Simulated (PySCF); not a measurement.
## Spin–spin coupling calculation of CH6F2O

CH6F2O, computed with B3LYP/pcJ-1 indirect spin-spin coupling, non-relativistic, gas phase (PySCF 2.14.0).

The geometry comes from this level: PBE0-D3(BJ)/def2-SVPD.

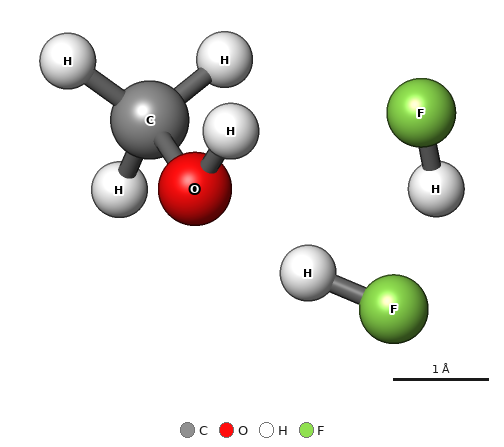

*The input geometry (ball-and-stick view, seen at a tilt).*

## Key numbers

```tsv
quantity	value
outcome	converged
total energy	−316.657971 hartree
HOMO	−9.03 eV
LUMO	0.71 eV
dipole moment	3.29 D
hardware	1 CPU thread, shared host
wall time	11 s
peak memory	0.77 GiB
```

## The input
```
{"job": {"kind": "j", "xc": "B3LYP", "basis": "pcJ-1"}, "charge": 0, "multiplicity": 1, "parts": [{"atoms": "0-5", "charge": 0, "multiplicity": 1}, {"atoms": "6-7", "charge": 0, "multiplicity": 1}, {"atoms": "8-9", "charge": 0, "multiplicity": 1}]}
C     -0.877391     0.127269     0.300280
O      0.050409    -0.757175    -0.308631
H     -1.325690    -0.337969     1.189363
H     -0.401039     1.078729     0.581409
H     -1.666941     0.325213    -0.433321
H      0.815248    -0.887349     0.271031
F      2.807793    -0.284904    -0.026324
H      2.550620    -0.084546    -0.912479
F      1.460199     0.046234    -2.146985
H      0.769560    -0.269441    -1.529558
```

The first line tells a small driver script what to run in PySCF; the rest is the geometry in Å.

Run as:
```bash
OMP_NUM_THREADS=1 python <driver script> task.json out
```

## Output
```
coarse grid: 8064 points
cycle   1  E = -316.5047644796  dE =  1.442e-02  |g| = 8.752e-01  |ddm| = 1.909e+00
cycle   2  E = -316.4196726018  dE =  8.509e-02  |g| = 1.189e+00  |ddm| = 9.556e-01
cycle   3  E = -316.6195036215  dE = -1.998e-01  |g| = 6.250e-02  |ddm| = 5.598e-01
cycle   4  E = -316.6198467961  dE = -3.432e-04  |g| = 4.587e-02  |ddm| = 4.830e-02
cycle   5  E = -316.6201711527  dE = -3.244e-04  |g| = 6.922e-03  |ddm| = 2.210e-02
cycle   6  E = -316.6201769464  dE = -5.794e-06  |g| = 1.946e-03  |ddm| = 3.871e-03
final grid: 77856 points
cycle   7  E = -316.6579687322  dE = -1.587e-04  |g| = 4.299e-03  |ddm| = 1.359e-02
cycle   8  E = -316.6579672977  dE =  1.435e-06  |g| = 4.958e-03  |ddm| = 3.963e-03
cycle   9  E = -316.6579709258  dE = -3.628e-06  |g| = 6.748e-04  |ddm| = 2.384e-03
cycle  10  E = -316.6579709747  dE = -4.886e-08  |g| = 2.787e-04  |ddm| = 4.025e-04
cycle  11  E = -316.6579709898  dE = -1.511e-08  |g| = 3.529e-05  |ddm| = 1.707e-04
cycle  12  E = -316.6579709899  dE = -1.114e-10  |g| = 2.278e-05  |ddm| = 2.412e-05
converged SCF energy = -316.6579709899

Indirect spin-spin couplings (Hz)
  i      j    bonds     total        FC       PSO       DSO        SD
  0 C    1 O    1     14.534    18.705    -2.052    -0.083    -2.037
  0 C    2 H    1    150.357   149.266     0.263     0.642     0.186
  0 C    3 H    1    147.388   146.267     0.277     0.666     0.178
  0 C    4 H    1    151.719   150.654     0.223     0.649     0.193
  0 C    5 H    2     -2.163    -2.399     0.858    -0.629     0.008
  0 C    8 F   99     -0.809    -1.380     0.871    -0.164    -0.136
  0 C    9 H   99     -0.223    -0.268    -0.062     0.174    -0.067
  1 O    2 H    2     -3.796    -3.369    -0.805     0.195     0.183
  1 O    3 H    2     -1.721    -1.321    -0.780     0.203     0.177
  1 O    4 H    2    -11.025   -10.348    -0.933     0.132     0.123
  1 O    5 H    1    -84.551   -74.771    -9.341    -0.387    -0.051
  1 O    6 F   99      3.734     0.609     3.581    -0.034    -0.422
  1 O    7 H   99      0.180     0.165     0.117    -0.153     0.052
  1 O    8 F   99    -32.101   -38.483     9.313    -0.044    -2.887
  1 O    9 H   99      4.879     5.047     1.122    -0.853    -0.437
  2 H    3 H    2     -8.786    -8.768     2.716    -2.733         -
  2 H    4 H    2    -13.041   -13.000     2.685    -2.726         -
  2 H    5 H    3      0.816     1.010     1.023    -1.218         -
  2 H    6 F   99     -0.168    -0.039     0.487    -0.625     0.009
  2 H    8 F   99      6.954     6.453     1.666    -1.333     0.167
  2 H    9 H   99      1.754     1.681     1.401    -1.328         -
  3 H    5 H    3      2.100     2.264     0.508    -0.672         -
  3 H    6 F   99     -0.321    -0.132    -0.336     0.193    -0.047
  3 H    8 F   99     -0.617    -0.751     0.397    -0.176    -0.087
  3 H    9 H   99      0.187     0.141    -0.936     0.982         -
  4 H    5 H    3     16.161    16.199     4.393    -4.432         -
  4 H    6 F   99      1.302     1.313     1.029    -0.984    -0.055
  4 H    8 F   99      0.518     0.119     0.739    -0.347     0.008
  4 H    9 H   99      0.393     0.290    -1.065     1.168         -
  5 H    6 F   99     -9.561   -10.074    -2.560     2.725     0.347
  5 H    8 F   99     -5.932    -6.314     1.233    -0.320    -0.531
  5 H    9 H   99     -0.664    -0.773    -1.482     1.591         -
  6 F    7 H    1    379.748   239.930   147.376     1.842    -9.400
  6 F    8 F   99   -116.731   -54.163   -82.398    -0.155    19.985
  6 F    9 H   99     -1.427    -2.255     1.077     0.533    -0.783
  7 H    8 F   99    -43.549   -46.855    -3.736     4.580     2.462
  8 F    9 H    1    297.253   201.903   103.627     2.454   -10.731

== part 1 alone, relaxed ==
coarse grid: 4656 points
cycle   1  E = -115.6324546586  dE =  6.316e-02  |g| = 6.430e-01  |ddm| = 1.607e+00
cycle   2  E = -115.5443939315  dE =  8.806e-02  |g| = 9.656e-01  |ddm| = 9.964e-01
cycle   3  E = -115.7044579769  dE = -1.601e-01  |g| = 5.073e-02  |ddm| = 6.316e-01
cycle   4  E = -115.7048216655  dE = -3.637e-04  |g| = 2.530e-02  |ddm| = 3.837e-02
cycle   5  E = -115.7049620769  dE = -1.404e-04  |g| = 5.033e-03  |ddm| = 1.727e-02
cycle   6  E = -115.7049672446  dE = -5.168e-06  |g| = 2.616e-04  |ddm| = 2.914e-03
final grid: 43904 points
cycle   7  E = -115.7298500940  dE = -6.107e-05  |g| = 4.239e-03  |ddm| = 8.154e-03
cycle   8  E = -115.7298484734  dE =  1.621e-06  |g| = 4.852e-03  |ddm| = 4.948e-03
cycle   9  E = -115.7298536603  dE = -5.187e-06  |g| = 4.691e-04  |ddm| = 2.790e-03
cycle  10  E = -115.7298536722  dE = -1.187e-08  |g| = 3.899e-04  |ddm| = 4.377e-04
cycle  11  E = -115.7298536976  dE = -2.534e-08  |g| = 1.047e-05  |ddm| = 2.139e-04
cycle  12  E = -115.7298536976  dE = -1.626e-11  |g| = 2.191e-06  |ddm| = 8.335e-06
converged SCF energy = -115.7298536976

Indirect spin-spin couplings (Hz)
  i      j    bonds     total        FC       PSO       DSO        SD
  0 C    1 O    1     18.924    21.880    -1.199    -0.062    -1.696
  0 C    2 H    1    142.019   140.792     0.464     0.618     0.145
  0 C    3 H    1    142.000   140.773     0.464     0.618     0.145
  0 C    4 H    1    149.394   148.253     0.358     0.611     0.172
  0 C    5 H    2     -2.537    -2.686     0.905    -0.794     0.038
  1 O    2 H    2     -2.603    -2.210    -0.835     0.275     0.166
  1 O    3 H    2     -2.595    -2.201    -0.835     0.275     0.166
  1 O    4 H    2    -14.532   -13.874    -0.973     0.189     0.126
  1 O    5 H    1    -72.563   -59.229   -12.759    -0.253    -0.323
  2 H    3 H    2     -7.102    -7.373     2.739    -2.779     0.311
  2 H    4 H    2    -12.416   -12.674     2.678    -2.738     0.317
  2 H    5 H    3      1.472     1.647     1.246    -1.486     0.064
  3 H    5 H    3      1.497     1.671     1.242    -1.481     0.065
  4 H    5 H    3     17.816    17.928     4.779    -4.907     0.016

== part 2 alone, relaxed ==
coarse grid: 1712 points
cycle   1  E = -100.3929071469  dE = -3.061e-02  |g| = 5.287e-01  |ddm| = 6.932e-01
cycle   2  E = -100.3654508127  dE =  2.746e-02  |g| = 7.300e-01  |ddm| = 5.187e-01
cycle   3  E = -100.4352111821  dE = -6.976e-02  |g| = 2.142e-02  |ddm| = 2.797e-01
cycle   4  E = -100.4352755430  dE = -6.436e-05  |g| = 4.180e-03  |ddm| = 1.049e-02
cycle   5  E = -100.4352775296  dE = -1.987e-06  |g| = 7.831e-05  |ddm| = 1.448e-03
final grid: 16976 points
cycle   6  E = -100.4417512725  dE = -4.261e-05  |g| = 2.825e-03  |ddm| = 5.236e-03
cycle   7  E = -100.4417506865  dE =  5.860e-07  |g| = 3.510e-03  |ddm| = 2.347e-03
cycle   8  E = -100.4417522266  dE = -1.540e-06  |g| = 1.327e-04  |ddm| = 1.314e-03
cycle   9  E = -100.4417522284  dE = -1.778e-09  |g| = 9.417e-06  |ddm| = 4.520e-05
cycle  10  E = -100.4417522284  dE = -1.290e-11  |g| = 8.101e-07  |ddm| = 5.030e-06
converged SCF energy = -100.4417522284

Indirect spin-spin couplings (Hz)
  i      j    bonds     total        FC       PSO       DSO        SD
  0 F    1 H    1    365.075   153.471   218.340     0.320    -7.057
```

Hardware used: one thread of Intel Xeon 6975P-C. The machine was shared with other jobs.
